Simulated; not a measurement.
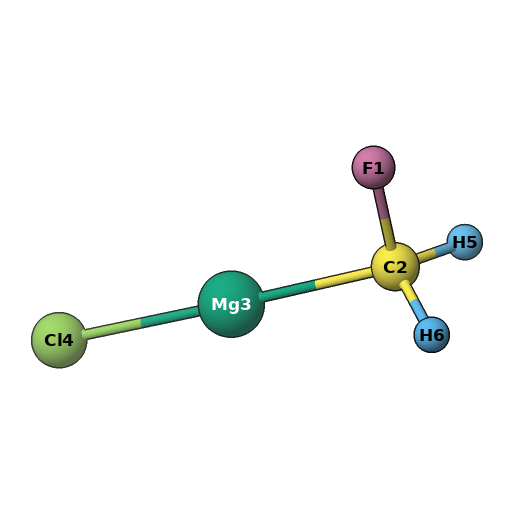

Numbered structure. Computed geometry: PBE0-D4/def2-TZVP optimisation. No frequency run is at hand to confirm it as a minimum.

Give these bond angles: F1–C2–Mg3, F1–C2–H5, Mg3–C2–H5, H5–C2–H6, C2–Mg3–Cl4.

| angle | degrees |
| --- | --- |
| F1–C2–Mg3 | 103.9 |
| F1–C2–H5 | 106.9 |
| Mg3–C2–H5 | 115.8 |
| H5–C2–H6 | 106.7 |
| C2–Mg3–Cl4 | 178.9 |

Timing: the PBE0-D4/def2-TZVP relaxation behind this (6 atoms in its input) took 31 s on 2 threads of Arm Neoverse V2. The host was shared, so the time is rough. The program was a development build.
